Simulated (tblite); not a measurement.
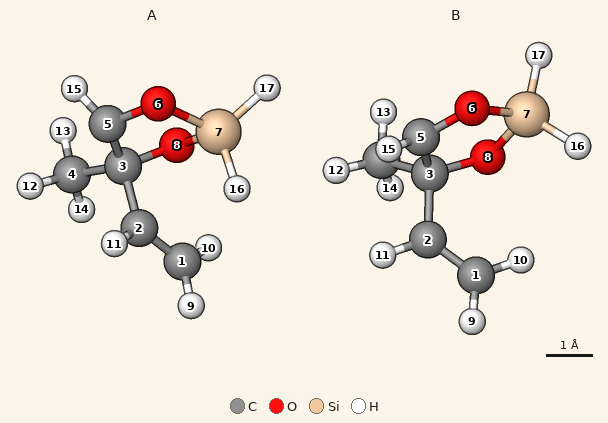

Two geometries of C5H9O2Si (multiplicity 2), drawn at one scale. One is the start of a relaxation, the other its converged end. The picture is a ball-and-stick view, seen from a free direction.

These are results of GFN2-xTB geometry optimisation, gas phase (tblite 0.8.0), not measurements. 

**Which one is relaxed?**

Structure B is the relaxed one. After 139 geometry steps the energy has fallen by 112.2 kJ/mol. H15 moves most after the best rigid fit: 1.75 Å. Largest moves by element: H 1.75 Å, C 0.62 Å, Si 0.53 Å, O 0.31 Å. Near-neighbour distances that change, for instance: C2–Si7 2.750 → 3.498 Å, Si7–O8 1.733 → 1.630 Å, O6–Si7 1.736 → 1.660 Å, C4–H13 1.131 → 1.087 Å. Bond angles that change, for instance: C3–O8–Si7 97.2° → 113.2°, C3–C5–H15 115.0° → 123.4°, C2–C3–O8 104.8° → 111.8°. Among other motions, torsion angles change about C2–C3 by about 35°.

The GFN2-xTB geometry optimisation behind this (17 atoms in its input) took 0.82 s on one thread of Arm Neoverse V2, with a peak memory of 0.18 GiB. The host was shared, so the time is rough.
